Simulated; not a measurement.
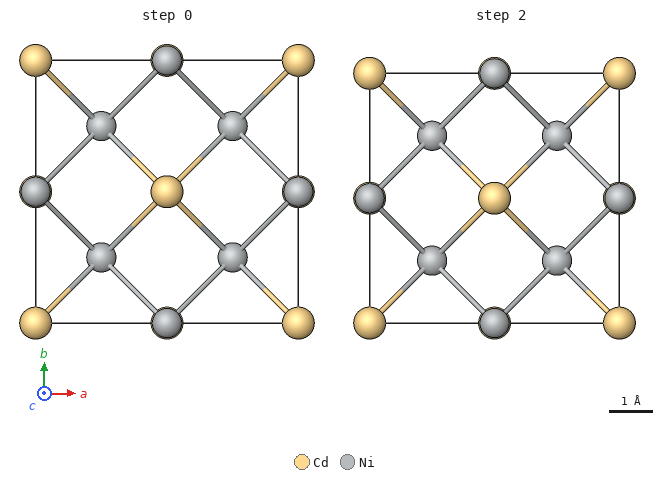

The structure of solid CdNi$_{3}$ (built on the BiF3 (D0_3)_225 type) (coarse preliminary run) before (left) and after (right) a relaxation, at one scale.

The picture is a ball-and-stick view of the conventional cell (4 times the calculation's cell), seen along the c axis. Lengths and directions refer to the drawn axes.

Case: BiF3 (D0_3) type (Fm-3m, No. 225).

The calculation used DFT PBE, scalar-relativistic, plane waves, PAW.

Input
```yaml
crystal:
  lattice:
    - [0.0, 3.1174517151, 3.1174517151]
    - [3.1174517151, 0.0, 3.1174517151]
    - [3.1174517151, 3.1174517151, 0.0]
  atoms:
    - { symbol: Cd, position: [0.0, 0.0, 0.0] }
    - { symbol: Ni, position: [0.5, 0.5, 0.5], spin: 0.63 }
    - { symbol: Ni, position: [0.25, 0.25, 0.25], spin: 0.34 }
    - { symbol: Ni, position: [0.75, 0.75, 0.75], spin: 0.34 }
basis:
  ecutwfc: 420
kpoints:
  mp_grid: { grid: [6, 6, 6] }
hamiltonian:
  xc: pbe
scf:
  occupations: { method: gaussian, width: 0.1 }
  lower_state_search: "off"
output:
  forces: true
  stress: true
  eigenvalues: true
  populations: true
magnetization:
  spin_polarized: true
relax:
  adjacent_minimum: "off"
  f_tol: 0.04
  max_steps: 70
  cell: { stress_tol: 0.4 }
```

Command:
```bash
dft run input.yaml --threads 1 --pin off --max-ram 2560MiB --backend cpu --events-out ev --progress --plain --runs-dir out
```

Q: What changed between the two?

A: The atoms keep their places relative to the cell (all moves are under 0.005 Å). Cell: a = b = c 6.235 → 5.928 Å (−4.9 %). Volume −14.0 %. Near-neighbour distances that change, for instance: Ni2–Ni3 2.700 → 2.567 Å, Cd1–Ni3 2.700 → 2.567 Å. The space group stays Fm-3m (No. 225). After 1 accepted move (2 points after the start) the energy has fallen by 115 meV per atom. All forces vanish by symmetry, so only the cell relaxes. The pressure goes from −14.98 to 0.14 GPa. The SCF was repeated once at an unchanged geometry on a basis and grid sized afresh for the cell, which shifted the energy by 1.1 meV per atom at most.

Time and hardware: the PBE cell relaxation behind this (4 atoms in its input) took 12 s (wall time) on one thread of Intel Xeon 6975P-C (Granite Rapids), with a peak memory of 0.44 GiB. The host was shared, so the time is rough. The program was a development build.
